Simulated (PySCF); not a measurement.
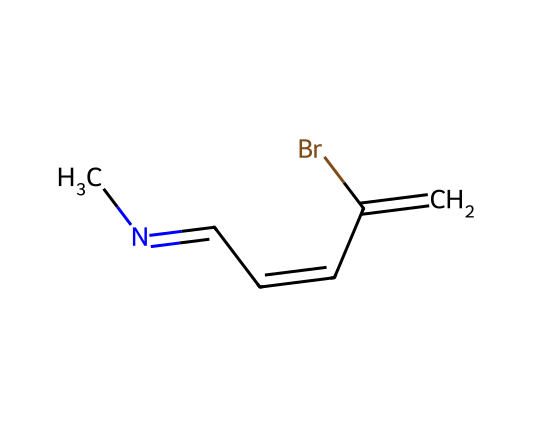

Skeletal drawing of a molecule.

Write the SMILES.

C=C(Br)/C=C\C=N\C

What is the molecular formula?

C6H8BrN.

An optimisation with GFN2-xTB gave a structure of which point group?

C1. Other conformers may differ.

The parts below concern this one geometry. Atoms keep their numbers from picture to picture. The geometry was computed by an optimisation with GFN2-xTB. No frequency run is at hand to confirm it as a minimum.

**Geometry**

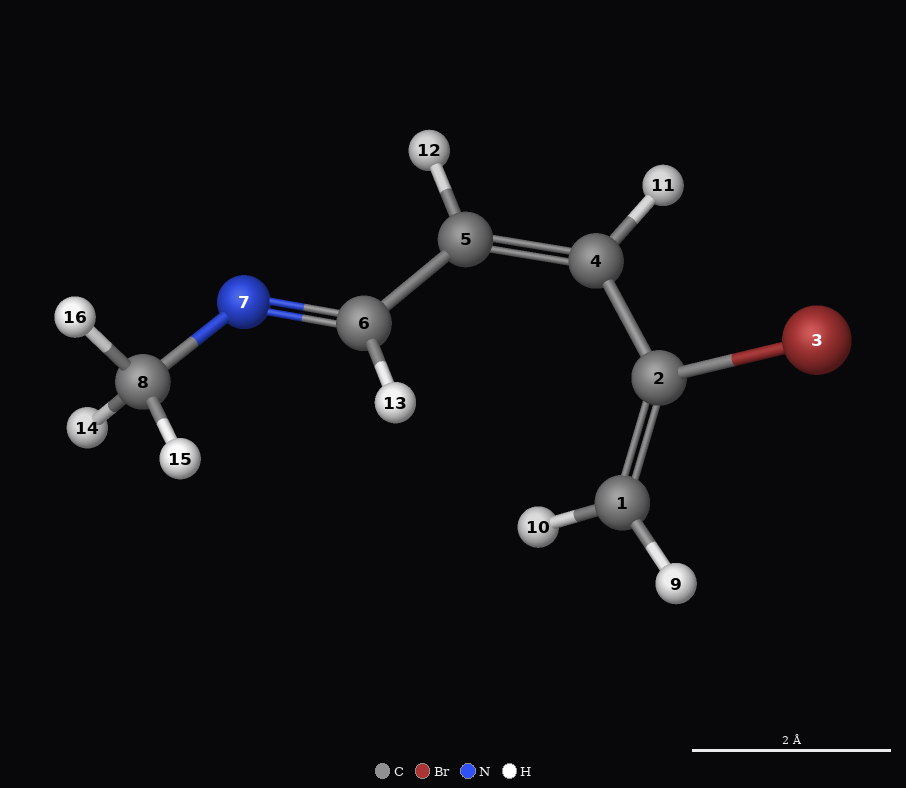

The atoms are numbered. No frequency run is at hand to confirm it as a minimum.

Give these bond angles: C1–C2–Br3, C1–C2–C4, C2–C1–H10, C2–C4–C5, Br3–C2–C4, C4–C5–C6, C4–C5–H12, C5–C6–N7, C6–N7–C8, N7–C6–H13, N7–C8–H14, N7–C8–H16.

```json
{"angle": "C1–C2–Br3", "degrees": "119.0"}
{"angle": "C1–C2–C4", "degrees": "127.5"}
{"angle": "C2–C1–H10", "degrees": "120.5"}
{"angle": "C2–C4–C5", "degrees": "125.7"}
{"angle": "Br3–C2–C4", "degrees": "113.5"}
{"angle": "C4–C5–C6", "degrees": "126.0"}
{"angle": "C4–C5–H12", "degrees": "119.4"}
{"angle": "C5–C6–N7", "degrees": "120.0"}
{"angle": "C6–N7–C8", "degrees": "120.4"}
{"angle": "N7–C6–H13", "degrees": "122.5"}
{"angle": "N7–C8–H14", "degrees": "108.2"}
{"angle": "N7–C8–H16", "degrees": "108.1"}
```

**Electronic properties**

No frequency run is at hand to confirm it as a minimum. Method: B3LYP/pcJ-1 (pcSseg-1 on Br), gas phase (PySCF 2.14.0).

What does the calculation give?

- dipole moment: 1.46 D
- HOMO energy (Kohn–Sham orbital): −6.77 eV
- LUMO energy (Kohn–Sham orbital): −2.00 eV
- HOMO–LUMO gap: 4.77 eV

**Spin–spin coupling**

No frequency run is at hand to confirm it as a minimum. Level of theory: B3LYP/pcJ-1 (pcSseg-1 on Br) indirect spin-spin coupling, non-relativistic, gas phase (PySCF 2.14.0). Isotopes: 13C, 1H, 15N.

Give the spin–spin coupling constants of these pairs, with the number of bonds between them: C6/N7, N7/C8, C5/N7, N7/H15, N7/H14, N7/H16, C4/N7, N7/H12.

```tsv
pair	bonds apart	J (Hz)
C6, N7	1	−10.3
N7, C8	1	1.7
C5, N7	2	−9.8
N7, H15	2	0.6
N7, H14	2	1.1
N7, H16	2	0.5
C4, N7	3	−6.7
N7, H12	3	−2.7
```

**Quadrupole coupling**

No frequency run is at hand to confirm it as a minimum. Electric field gradients from the ground-state density, B3LYP/pcJ-1 (pcSseg-1 on Br) (PySCF 2.14.0), non-relativistic apart from any core potentials.

Give the largest field-gradient component, the quadrupole coupling constant and the asymmetry for 79Br at Br3 (Q = 313 mb), 14N at N7 (Q = 20.44 mb), 2H at H9 (Q = 2.86 mb), 2H at H10 (Q = 2.86 mb), 2H at H11 (Q = 2.86 mb), 2H at H12 (Q = 2.86 mb).

| atom | V_zz (a.u.) | e²qQ/h (MHz) | η |
| --- | --- | --- | --- |
| Br3 | 7.846 | 577.0 | 0.07 |
| N7 | −1.135 | −5.45 | 0.39 |
| H9 | 0.324 | 0.217 | 0.07 |
| H10 | 0.323 | 0.217 | 0.06 |
| H11 | 0.307 | 0.206 | 0.09 |
| H12 | 0.311 | 0.209 | 0.06 |

The geometry is semi-empirical. Around Br such bond lengths and angles can be off by a tenth of an ångström or more and by several degrees, and values that hang on the shape move with them.

Time and hardware: the PySCF run behind this (16 atoms in its input) took 3.4 min of wall time on one thread (processor not recorded).
